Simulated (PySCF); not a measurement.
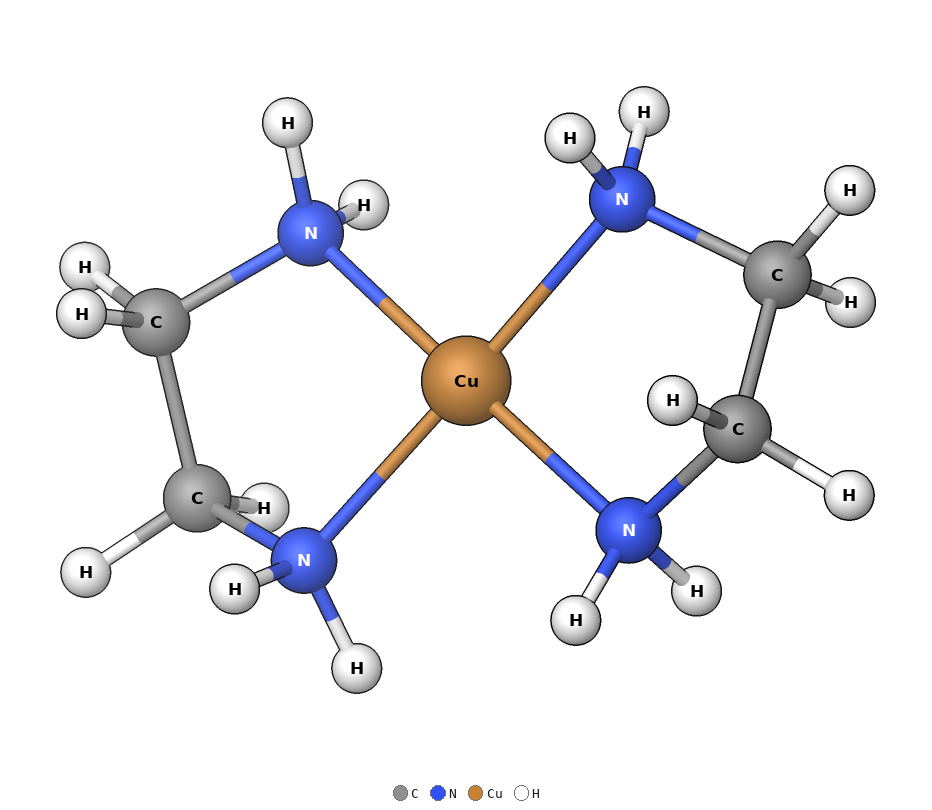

State: charge +2, doublet. The computed structure is the end point of a PBE0-D3(BJ)/def2-SVP optimisation. No frequency run is at hand to confirm it as a minimum. Other spin states may lie lower. Method: PBE0-D3(BJ)/def2-SVP, gas phase (PySCF 2.14.0).

Predict the main results.

The species is C₄H₁₆CuN₄²⁺ (`C1C[NH2]->[Cu+2]2(<-[NH2]1)<-[NH2]CC[NH2]->2`).
- ⟨S²⟩ of the determinant: 0.753
- rotational constants: 2.729, 0.806, 0.652 GHz

The PBE0-D3(BJ)/def2-SVP geometry optimisation behind this (25 atoms in its input) took 3.9 min of wall time on one thread (processor not recorded).
